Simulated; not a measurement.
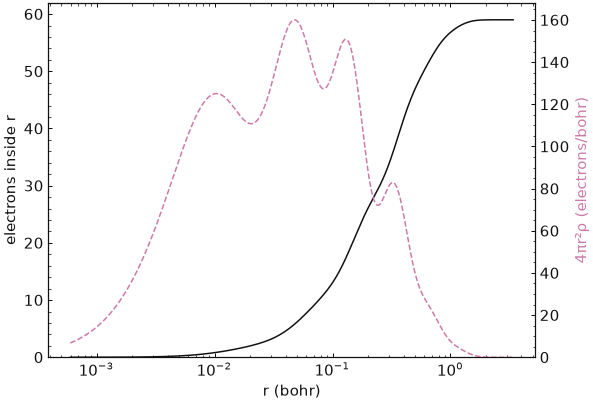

System: the polonium ion Po²⁵⁺, configuration [Xe] 4f3 6s2 (open shells shared over both j by 2j + 1). All numbers are computed, not measured: Dirac Kohn-Sham, PBE, spin-unpolarised, spherical densities, finite nucleus (the in-house radial solver).

The plot shows the number of electrons inside radius r (solid) and the radial density 4πr²ρ (dashed).

**What does the plot show?**

The count levels off at 59 electrons. Half of them lie within 0.245 bohr, 90 % within 0.720 bohr and 99 % within 1.34 bohr. The radial density has minima at 0.0205, 0.0845 and 0.243 bohr, where the count stands at 2.0, 11.0 and 29.4; these part the shells that the density resolves.

Cost: the run behind this took 0.17 s of wall time on one thread (processor not recorded).
